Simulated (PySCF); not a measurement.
# Frequency calculation of GeH4O

GeH4O, computed with RKS PBE0-D4/def2-TZVP, density fitting (PySCF 2.14.0).

The geometry comes from this level: PBE0-D4/def2-TZVP.

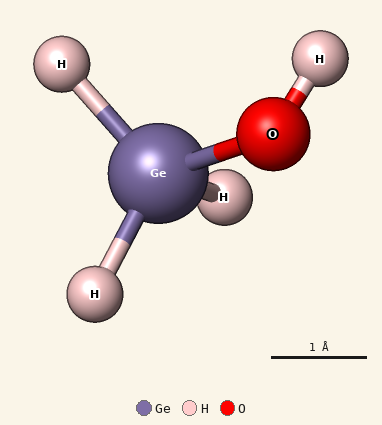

The structure (ball-and-stick view, seen at a tilt). Sticks mark near contacts.

### Input file
```python
import json, numpy as np
from pyscf import gto, scf, dft, mp, cc
EV, BOHR = 27.211386245988, 0.529177210903
mol = gto.M(atom="""
Ge -0.320291 0.988682 0.002294
H -0.236608 1.224666 -1.518542
H -1.733535 0.582323 0.428833
H 0.152827 2.251085 0.749396
O 0.695492 -0.403726 0.458214
H 1.621013 -0.272304 0.243012
""", basis="def2-tzvp", charge=0, spin=0, max_memory=8670, verbose=0)
def mean_field(mol, dm=None):
    mf = dft.RKS(mol, xc="pbe0").density_fit()
    mf.conv_tol = 1e-9; mf.grids.level = 4
    mf.kernel(dm0=dm)
    if not mf.converged: mf = mf.newton().run(mf.mo_coeff, mf.mo_occ)
    assert mf.converged
    return mf
def d4(mol):
    from pyscf.dispersion.dftd4 import DFTD4Dispersion
    real = gto.M(atom=[(mol.atom_pure_symbol(i), mol.atom_coord(i)) for i in range(6)], unit='B', charge=mol.charge, spin=None, basis='def2-svp', verbose=0)
    r = DFTD4Dispersion(real, xc="pbe0", atm=True).get_dispersion(grad=True); return r["energy"], r["gradient"]
def energy_and_gradient(mol, dm=None):
    mf = mean_field(mol, dm); e, g = d4(mol)
    return mf, (mf.e_tot + e) * EV, (mf.nuc_grad_method().kernel()[:6] + g) * EV / BOHR
out = {}
from pyscf.hessian import thermo
mf = mean_field(mol); n = mol.natm; h = mf.Hessian().kernel(); x0 = mol.atom_coords()
for i in range(n):
    for a in range(3):
        g = []
        for s in (1, -1):
            x = x0.copy(); x[i, a] += s * 0.005; g.append(d4(mol.set_geom_(x, unit='B', inplace=False))[1])
        h[i, :, a, :] += (g[0] - g[1]) / 0.01
for i in range(n): h[i, i] -= h[i].sum(0)  # translational sum rule: the analytic Hessian lacks the grid's response
w = thermo.harmonic_analysis(mol, h, imaginary_freq=False)['freq_wavenumber']; r = w[w > 0] * 1.239842e-4; T = [298.15, 498.15, 698.15, 898.15]
print("Vibrations: " + " ".join(f"{a:.2f}" for a in w) + f" cm⁻¹, zero-point energy {r.sum() / 2:.6f} eV")
A = [r.sum() / 2 + 8.617333e-5 * t * np.log(1 - np.exp(-r / 8.617333e-5 / t)).sum() for t in T]
out.update(energy=(mf.e_tot + d4(mol)[0]) * EV, converged=True, hessian=(h.transpose(0, 2, 1, 3).reshape(3 * n, -1) * EV / BOHR**2).round(5).tolist(), temperatures=T, free_energy=A)
out['s2'] = mf.spin_square()[0]; out['nelec'] = mol.nelec
print(f"Total energy {out['energy']:.6f} eV, <S^2> {out['s2']:.4f}")
json.dump(out, open("out.json", "w"), default=float)
```

Hardware: 4 threads of Intel Xeon @ 2.50GHz, 180 GiB of memory available, shared host.

Launch command:
```bash
OMP_NUM_THREADS=4 python run.py
```

### Log
```
Vibrations: 173.31 614.51 631.38 706.17 868.17 871.05 887.90 945.84 2137.66 2140.61 2193.45 3902.49 cm⁻¹, zero-point energy 0.996370 eV
Total energy -58622.242606 eV, <S^2> 0.0000
```

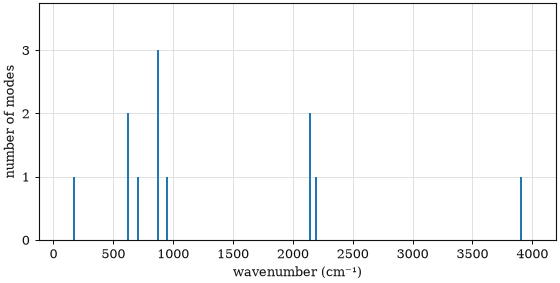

Harmonic vibrational wavenumbers from the force constants; neighbouring modes closer than 17 cm⁻¹ are counted in one stick. 12 modes from 173 to 3902 cm⁻¹, none imaginary.

### Results in brief

- outcome: converged
- total energy: −58622.2426 eV
- wall time: 1.8 min (CPU time 5.5 min)
- peak memory: 1.4 GiB
